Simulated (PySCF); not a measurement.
Run report: C₅H₈N₂S, NMR shielding calculation

System: C₅H₈N₂S.
Method: GIAO wB97X-D/6-31++G** NMR shielding, non-relativistic, gas phase (PySCF 2.14.0).

The geometry comes from this level: GFN2-xTB. Figures and captions count atoms from 1; the log counts them from 0 in places.

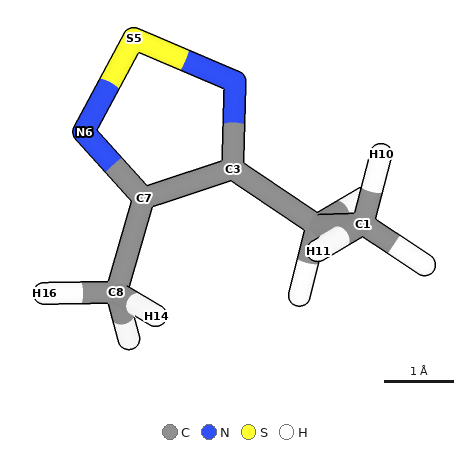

*The structure (stick view, seen at a tilt; atoms are numbered from 1 in the order of the input).*

The input:
```
{"job": {"kind": "nmr", "xc": "wB97X-D", "basis": "6-31++G**", "pop": false}, "charge": 0, "multiplicity": 1}
C      1.754714    -0.696117     0.833206
C      1.210216    -0.274105    -0.533278
C      0.182659     0.794790    -0.380591
N      0.515069     2.066515    -0.386946
S     -0.810416     2.974656    -0.151493
N     -1.858985     1.739603    -0.036099
C     -1.214606     0.602505    -0.175373
C     -1.929383    -0.699894    -0.133427
H      2.508842    -1.470087     0.713846
H      2.206849     0.156906     1.332828
H      0.957107    -1.082051     1.464338
H      0.765680    -1.135026    -1.036721
H      2.028002     0.111504    -1.143417
H     -1.515717    -1.337547     0.646083
H     -1.824255    -1.214486    -1.088203
H     -2.983375    -0.528223     0.063836
```

The first line tells a small driver script what to run in PySCF; the rest is the geometry in Å.

Run on 1 CPU thread, shared host.

Run as:
```bash
OMP_NUM_THREADS=1 python <driver script> task.json out
```

Log:
```
coarse grid: 14144 points
cycle   1  E = -702.9597493946  dE =  1.627e+00  |g| = 3.804e-01  |ddm| = 8.413e+00
cycle   2  E = -702.9809219117  dE = -2.117e-02  |g| = 3.078e-01  |ddm| = 3.213e+00
cycle   3  E = -702.9999799244  dE = -1.906e-02  |g| = 6.982e-02  |ddm| = 1.543e+00
cycle   4  E = -703.0010126326  dE = -1.033e-03  |g| = 3.051e-02  |ddm| = 2.296e-01
cycle   5  E = -703.0012477098  dE = -2.351e-04  |g| = 5.795e-03  |ddm| = 1.471e-01
cycle   6  E = -703.0012588782  dE = -1.117e-05  |g| = 2.391e-03  |ddm| = 3.206e-02
cycle   7  E = -703.0012606276  dE = -1.749e-06  |g| = 8.290e-04  |ddm| = 2.029e-02
final grid: 132752 points
cycle   8  E = -702.9210098744  dE = -1.417e-04  |g| = 7.973e-03  |ddm| = 4.475e-01
cycle   9  E = -702.9210123382  dE = -2.464e-06  |g| = 8.034e-03  |ddm| = 6.265e-02
cycle  10  E = -702.9210266230  dE = -1.428e-05  |g| = 8.547e-04  |ddm| = 2.357e-02
cycle  11  E = -702.9210267476  dE = -1.246e-07  |g| = 6.811e-04  |ddm| = 6.736e-03
cycle  12  E = -702.9210268551  dE = -1.075e-07  |g| = 1.842e-04  |ddm| = 3.161e-03
cycle  13  E = -702.9210268642  dE = -9.092e-09  |g| = 4.381e-05  |ddm| = 1.168e-03
cycle  14  E = -702.9210268652  dE = -1.004e-09  |g| = 1.859e-05  |ddm| = 6.881e-04
cycle  15  E = -702.9210268653  dE = -1.414e-10  |g| = 8.442e-06  |ddm| = 2.462e-04
```

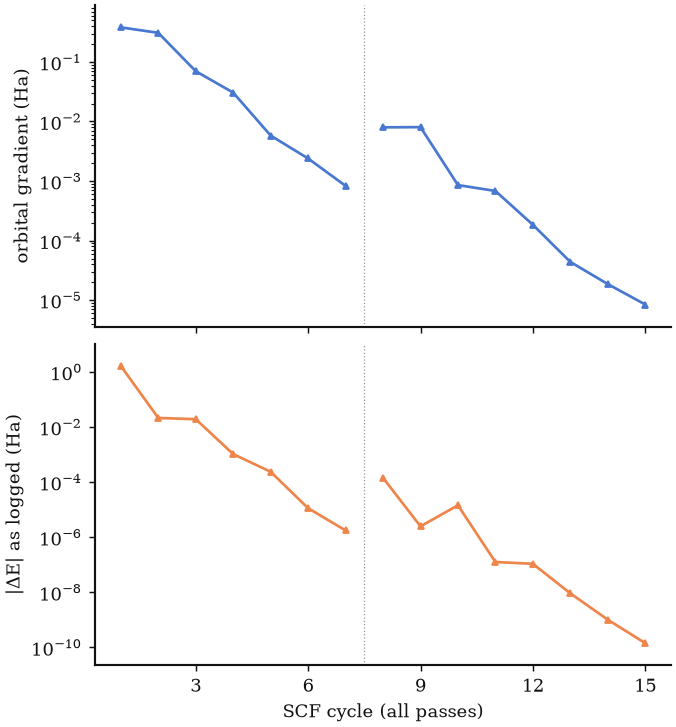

*Convergence of the self-consistent field: orbital gradient and size of the energy change against the SCF cycle. The dotted line marks the change from a coarse to the final integration grid.*

The first 7 cycles use a coarse grid, the final grid takes over at cycle 8, and the field converges after 15 cycles in all.

```
converged SCF energy = -702.9210268653

GIAO shielding tensors (ppm)
atom      isotropic    diamagn.    paramagn.     s11        s22        s33       span
  0 C      182.216     249.482     -67.265    171.125    177.709    197.814     26.690
  1 C      172.273     249.640     -77.366    159.543    172.833    184.444     24.902
  2 C       40.226     263.155    -222.930    -20.697     12.665    128.709    149.406
  3 N      -86.990     306.511    -393.501   -314.937   -144.620    198.586    513.523
  4 S       58.715    1042.863    -984.147   -114.503    141.188    149.461    263.963
  5 N      -88.629     305.407    -394.036   -313.146   -147.129    194.389    507.535
  6 C       46.096     255.973    -209.878    -16.686     25.944    129.029    145.716
  7 C      181.473     246.059     -64.586    169.646    174.935    199.839     30.193
  8 H       30.563      30.347       0.216     26.605     27.042     38.041     11.436
  9 H       30.612      30.692      -0.080     25.774     29.640     36.423     10.650
 10 H       30.778      31.238      -0.460     25.574     30.873     35.886     10.312
 11 H       29.002      32.997      -3.995     24.944     28.671     33.391      8.447
 12 H       28.686      31.193      -2.507     24.265     27.398     34.396     10.131
 13 H       29.438      30.857      -1.419     24.476     29.642     34.195      9.719
 14 H       29.453      30.425      -0.972     25.006     28.574     34.779      9.773
 15 H       28.867      31.470      -2.603     23.321     28.288     34.991     11.670
```

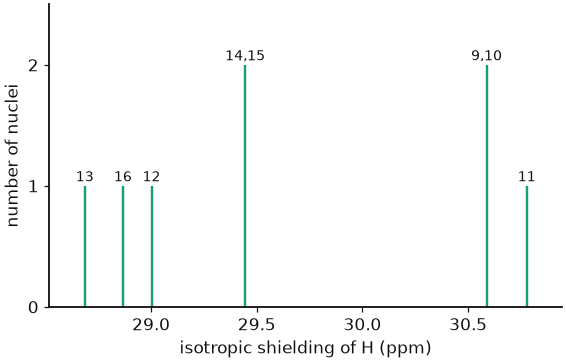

*Isotropic shieldings of the hydrogen nuclei in this fixed geometry, labelled by atom number; shielding grows to the right, so chemical shift grows to the left.*

The least shielded is H13 (28.7 ppm), the most shielded H11 (30.8 ppm).

Key numbers:

- outcome: converged
- total energy: −702.921027 hartree
- HOMO: −9.13 eV
- LUMO: 0.53 eV
- dipole moment: 2.54 D
- isotropic shielding, C: 40.2 to 182.2 ppm
- isotropic shielding, N: −88.6 to −87.0 ppm
- isotropic shielding, S: 58.7 ppm
- isotropic shielding, H: 28.7 to 30.8 ppm
- wall time: 33 s
- peak memory: 0.87 GiB

Notes:

Settings chosen away from the usual ones: wB97X-D/6-31++G**.

Hardware: one thread of Arm Neoverse V2. The machine was shared with other jobs.
